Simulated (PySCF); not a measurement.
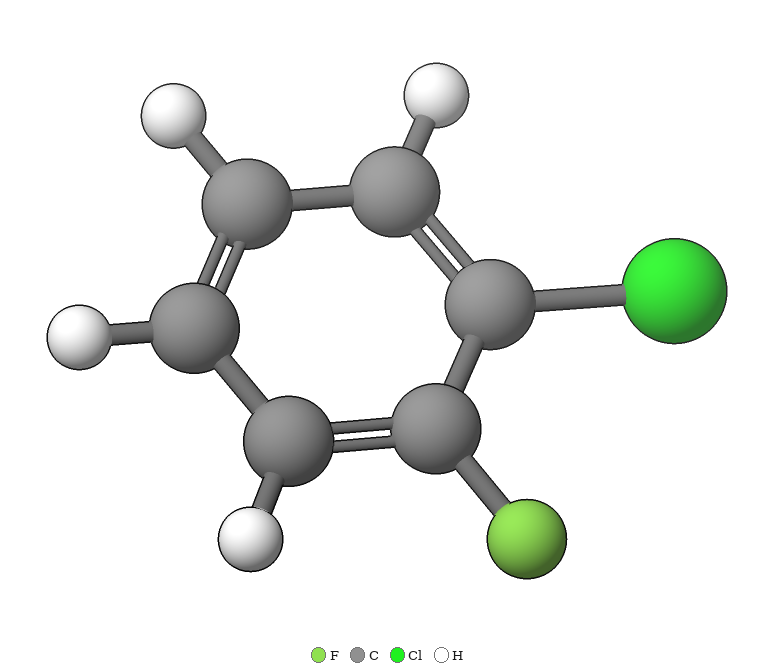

Ball-and-stick drawing of a structure. Double and triple bonds are drawn as two and three sticks.

The geometry was computed by an optimisation with GFN2-xTB. No frequency run is at hand to confirm it as a minimum.

> What is the molecular formula?

C₆H₄ClF, 12 atoms: 6 carbon, 4 hydrogen, 1 chlorine and 1 fluorine.

> Count the bonded pairs by element.

6 C–C, 4 C–H, 1 C–F, 1 C–Cl.

> Name some functional groups or characteristic bonds that it holds.

Among them: C–F bond, C–Cl bond.

More results for the same structure follow; atom numbers are the same in all pictures, views and colours differ.

### Symmetry

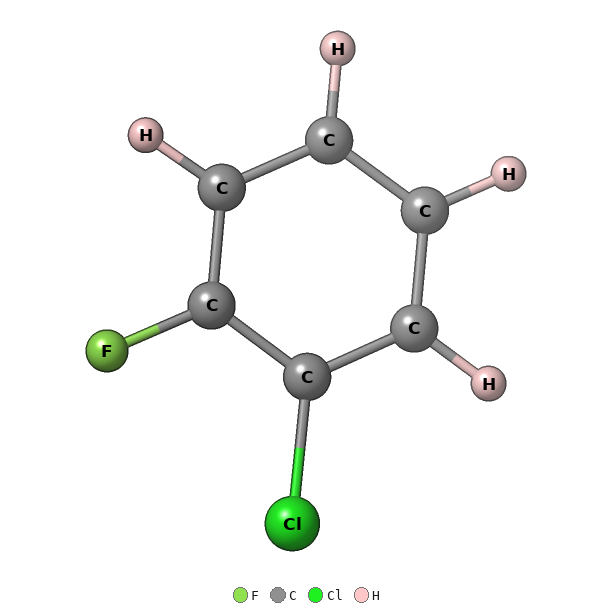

All atoms lie in one plane, which faces the viewer. No frequency run is at hand to confirm it as a minimum.

> Which symmetry elements does this geometry have?

It has 1 mirror plane, so the point group is Cs. The group has 2 operations. The geometry is achiral, and symmetry allows a dipole moment.

### Ring current

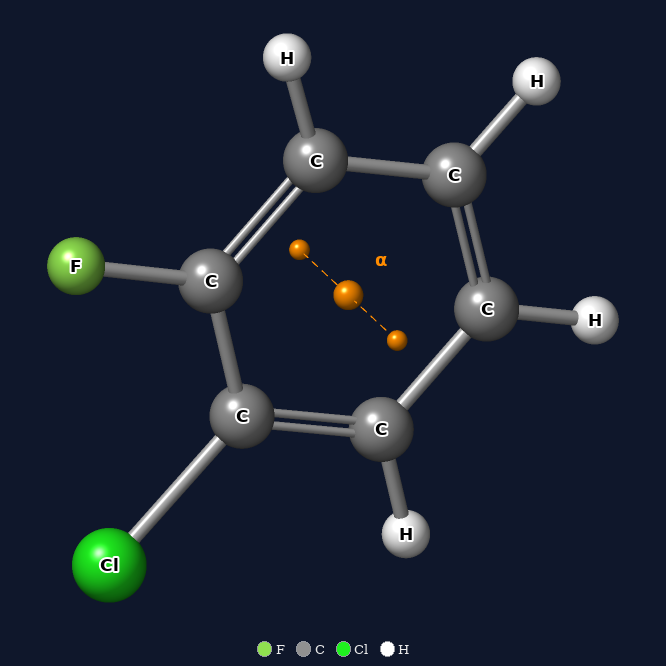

The small points mark where nucleus-independent chemical shifts (NICS) were computed: at the centre of each lettered ring and 1 Å above and below it. No frequency run is at hand to confirm it as a minimum. Level of theory: GIAO PBE0/pcSseg-1 NMR shielding, non-relativistic, gas phase (PySCF 2.14.0).

Give NICS(0), NICS(1) and the out-of-plane component NICS(1)zz for each ring (means of the two sides).

```csv
ring,members,NICS(0),NICS(1),NICS(1)zz
α,C6,−10.5,−11.2,−27.1
```

Values in ppm.

> What do the values say about the ring currents?

Ring α: diatropic, as in an aromatic ring. NICS is one index among several.

### Charges

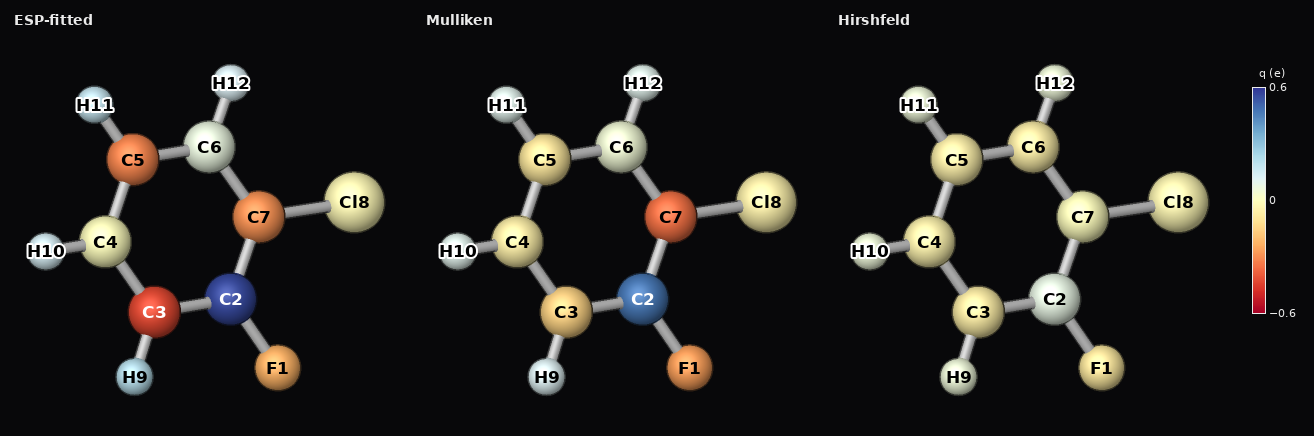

Atomic charges of one calculation by 3 schemes, on one colour scale. No frequency run is at hand to confirm it as a minimum. Method: PBE0/pcSseg-1 (PySCF 2.14.0).

> Which scheme gives the most polar picture (largest mean size of the charges)?

The ESP-fitted charges are the largest in size here, and the Hirshfeld charges the smallest.

> On which atom do the schemes disagree most?

On C2 (from 0.08 to 0.56 e).

List the charges (e), one line for each set of equivalent atoms.

```json
{"atom": "F1", "ESP-fitted": "−0.23", "Mulliken": "−0.27", "Hirshfeld": "−0.08"}
{"atom": "C2", "ESP-fitted": "0.56", "Mulliken": "0.47", "Hirshfeld": "0.08"}
{"atom": "C3", "ESP-fitted": "−0.43", "Mulliken": "−0.15", "Hirshfeld": "−0.06"}
{"atom": "C4", "ESP-fitted": "0.00", "Mulliken": "−0.06", "Hirshfeld": "−0.04"}
{"atom": "C5", "ESP-fitted": "−0.31", "Mulliken": "−0.08", "Hirshfeld": "−0.05"}
{"atom": "C6", "ESP-fitted": "0.07", "Mulliken": "0.05", "Hirshfeld": "−0.05"}
{"atom": "C7", "ESP-fitted": "−0.29", "Mulliken": "−0.35", "Hirshfeld": "0.00"}
{"atom": "Cl8", "ESP-fitted": "−0.02", "Mulliken": "−0.04", "Hirshfeld": "−0.03"}
{"atom": "H9", "ESP-fitted": "0.21", "Mulliken": "0.12", "Hirshfeld": "0.06"}
{"atom": "H10", "ESP-fitted": "0.14", "Mulliken": "0.10", "Hirshfeld": "0.06"}
{"atom": "H11", "ESP-fitted": "0.18", "Mulliken": "0.10", "Hirshfeld": "0.06"}
{"atom": "H12", "ESP-fitted": "0.12", "Mulliken": "0.10", "Hirshfeld": "0.06"}
```

### NMR shielding

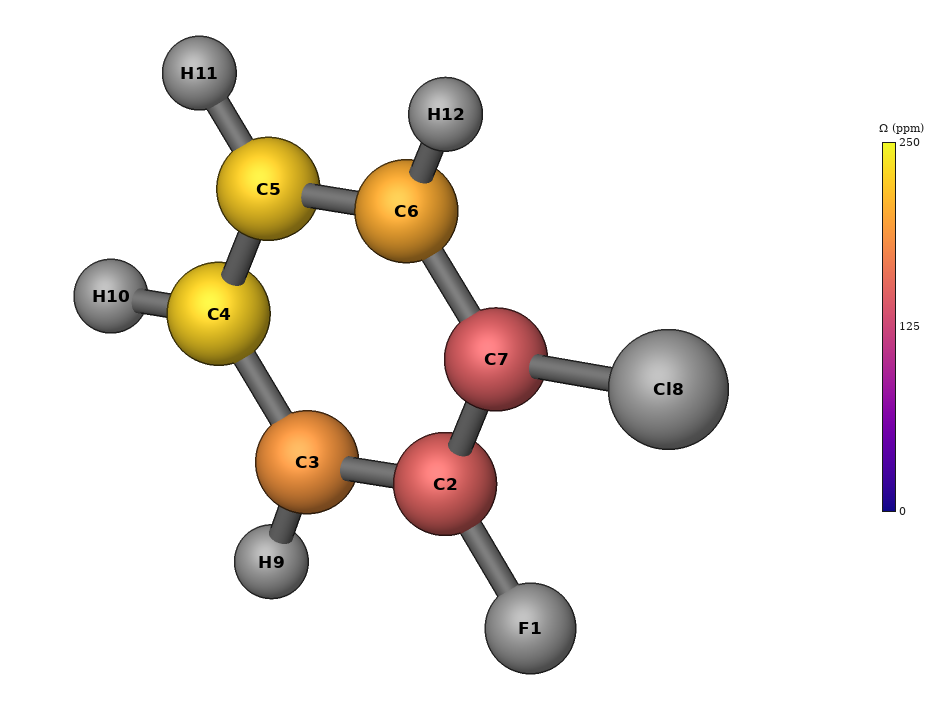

The C atoms are coloured by the span of their shielding tensor. No frequency run is at hand to confirm it as a minimum. Method: GIAO PBE0/pcSseg-1 NMR shielding, non-relativistic, gas phase (PySCF 2.14.0). Principal shieldings σ11 ≤ σ22 ≤ σ33, span Ω = σ33 − σ11, skew κ = 3(σiso − σ22)/Ω.

Give the shielding tensors of the C atoms.

| atom | σ11 | σ22 | σ33 | σiso | Ω | κ |
| --- | --- | --- | --- | --- | --- | --- |
| C2 | −61.6 | 28.4 | 87.8 | 18.2 | 149.4 | −0.20 |
| C3 | −22.7 | 49.0 | 166.0 | 64.1 | 188.6 | 0.24 |
| C4 | −52.1 | 36.6 | 176.1 | 53.5 | 228.1 | 0.22 |
| C5 | −49.1 | 44.6 | 176.5 | 57.3 | 225.6 | 0.17 |
| C6 | −48.1 | 40.9 | 155.5 | 49.5 | 203.6 | 0.13 |
| C7 | −20.6 | 55.7 | 126.2 | 53.7 | 146.8 | −0.04 |

Shieldings and span in ppm.

### Quadrupole coupling

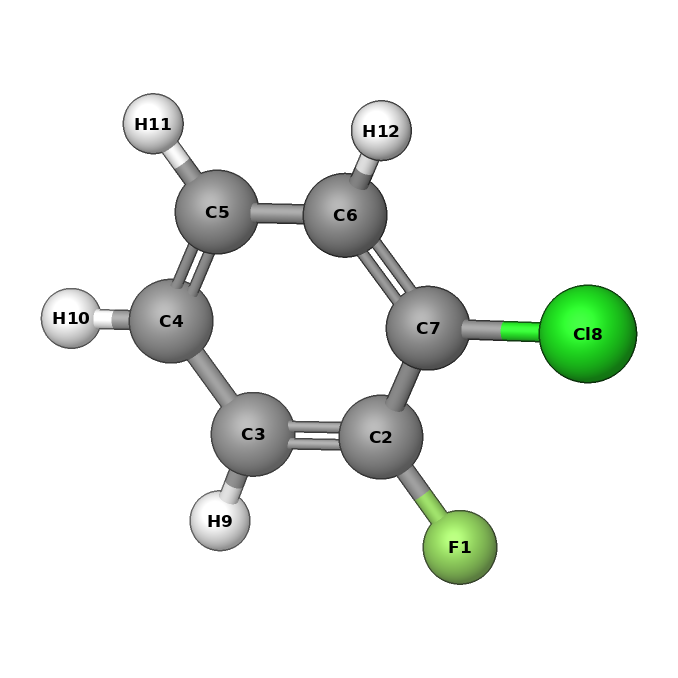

No frequency run is at hand to confirm it as a minimum. Electric field gradients from the ground-state density, PBE0/pcSseg-1 (PySCF 2.14.0), non-relativistic apart from any core potentials.

Give the largest field-gradient component, the quadrupole coupling constant and the asymmetry for 35Cl at Cl8 (Q = −81.7 mb), 2H at H9 (Q = 2.86 mb), 2H at H10 (Q = 2.86 mb), 2H at H11 (Q = 2.86 mb), 2H at H12 (Q = 2.86 mb).

```tsv
atom	V_zz (a.u.)	e²qQ/h (MHz)	η
Cl8	4.087	−78.4	0.09
H9	0.329	0.221	0.07
H10	0.329	0.221	0.06
H11	0.329	0.221	0.07
H12	0.327	0.220	0.07
```

Mulliken values depend strongly on the basis set and can even reverse the polarity of a bond.

Timing: the PBE0/pcSseg-1 NMR shielding run behind this (12 atoms in its input) took 21 s (wall time) on one thread of Intel Xeon at 2.3 GHz, with a peak memory of 0.98 GiB. The host was shared, so the time is rough.
